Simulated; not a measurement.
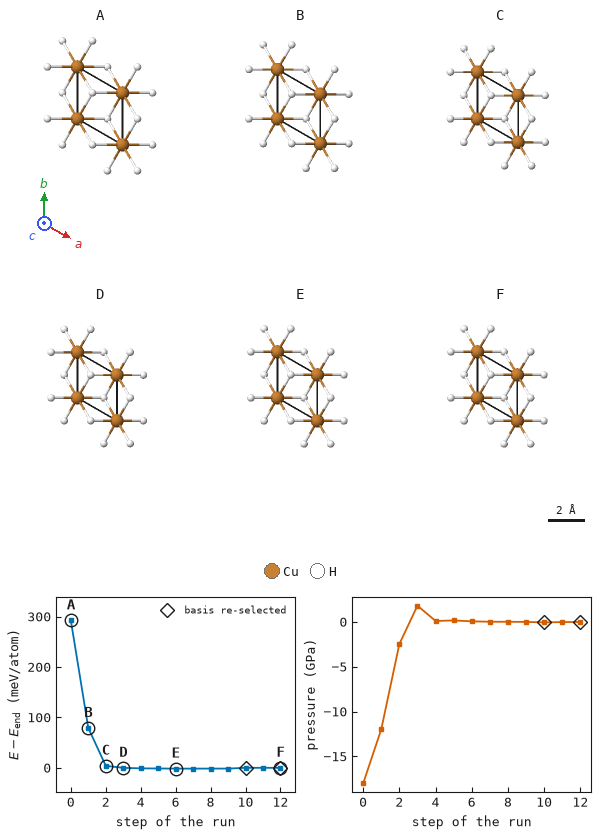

Frames of a relaxation of a crystal of CuH₂ (a generated structure, set up in P-3m1), marked on the history of the run. The picture is a ball-and-stick view of the cell of the calculation, seen along the c axis.

Computed with DFT, PBE, PAW with the program's default frozen-core files, scalar-relativistic; changed: scf.eigensolver.kind = "davidson", scf.mixing.preconditioner = "none".

Input file:
```yaml
crystal:
  lattice:
    - [2.8878374627, 0.0, 0.0]
    - [-1.4439187314, 2.5009406047, 0.0]
    - [0.0, 0.0, 4.6205399404]
  atoms:
    - { symbol: Cu, position: [0.0, 0.0, 0.0] }
    - { symbol: H, position: [0.3333333333, 0.6666666667, 0.25] }
    - { symbol: H, position: [0.6666666667, 0.3333333333, 0.75] }
kpoints:
  mp_grid: { grid: [14, 14, 8] }
scf:
  occupations: { method: fermi_dirac, width: 0.05 }
  eigensolver: { kind: davidson }
  mixing: { preconditioner: none }
hamiltonian:
  xc: pbe
  pseudopotentials: { kind: paw }
output:
  forces: true
  stress: true
relax:
  f_tol: 0.005
  max_steps: 80
  cell: {}
```

Run as
```bash
dft run input.yaml --threads 1 --pin off --max-ram 3072MiB --backend cpu --events-out ev --progress --plain --runs-dir out
```

### Describe the path.

The energy falls by 292 meV per atom in 10 accepted moves (12 points after the start). The largest force component goes from 1.1 to under 0.0001 eV/Å. Pressure: −18.01 GPa at the start and −0.01 GPa at the end. At 2 points the geometry stayed and the basis and grid were re-selected for the new cell (energy shift of 1.5 meV per atom at most each time). The largest moves relative to the cell, 0.24 Å, are those of H2 and H3. H3 goes along +c. Cu stays in place. The drawn cell changes as follows: a = b 2.888 → 2.558 Å (−11.4 %), c 4.621 → 4.867 Å (+5.3 %); the volume changes by −17.4 %. Among the contacts that change: Cu1–Cu1 2.888 → 2.558 Å, Cu1–H2 2.028 → 1.768 Å. The space group stays P-3m1 (No. 164). Energy changes below include the shifts from bases selected anew. From step 0 to 1: H atoms move most (0.13 Å), volume −11.7 %, energy −213 meV per atom. From step 1 to 2: H atoms move most (0.04 Å), volume −10.5 %, energy −75.0 meV per atom. From step 2 to 3: H atoms move most (0.02 Å), volume −3.9 %, energy −4.1 meV per atom. From step 3 to 6: H atoms move most (0.05 Å), volume +5.8 %, energy −1.5 meV per atom. From step 6 to 12: H atoms move most (0.03 Å), volume +2.8 %, energy +1.6 meV per atom.

```tsv
step	E − E(0), meV/atom	largest force component, eV/Å	pressure, GPa	volume, Å³/atom	note
0	0.00	1.1252	-18.01	11.124	
1	-213.37	0.4779	-11.98	9.822	
2	-288.34	0.0167	-2.47	8.789	
3	-292.44	0.0042	1.81	8.448	
4	-293.40	0.0250	0.11	8.608	
5	-293.68	0.0048	0.16	8.723	
6	-293.94	0.0025	0.07	8.939	
7	-293.94	0.0024	0.02	9.033	
8	-293.86	0.0016	0.02	9.144	
9	-293.85	0.0001	0.00	9.158	
10	-292.38	0.0010	-0.05	9.158	same geometry, new basis
11	-292.35	0.0001	-0.02	9.192	
12	-292.39	0.0000	-0.01	9.192	same geometry, new basis
```

Cost: the run behind this (3 atoms in its input) needed 58 s of wall time on one thread of Arm Neoverse V2. The host was shared, so the time is rough. The program was a development build.
